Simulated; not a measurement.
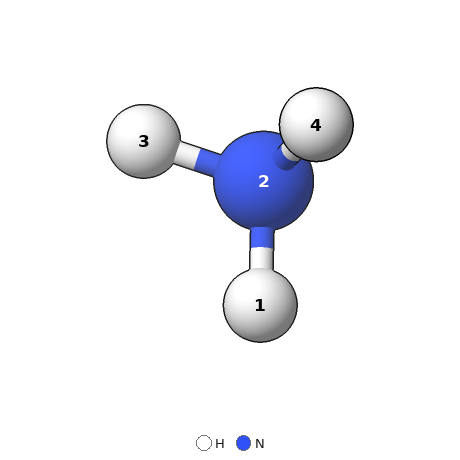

Atoms carry their numbers in the input. The geometry was computed by an optimisation with PBE0-D4/def2-TZVP.

> What is the geometry at N2?

N2 has 3 neighbours (H1 at 1.01, H3 at 1.01, H4 at 1.01 Å); the arrangement is trigonal pyramidal.

Cost: the PBE0-D4/def2-TZVP relaxation behind this (4 atoms in its input) needed 0.71 s of wall time on 4 threads of AMD EPYC 7R13. The host was shared with other jobs. The program was a development build.
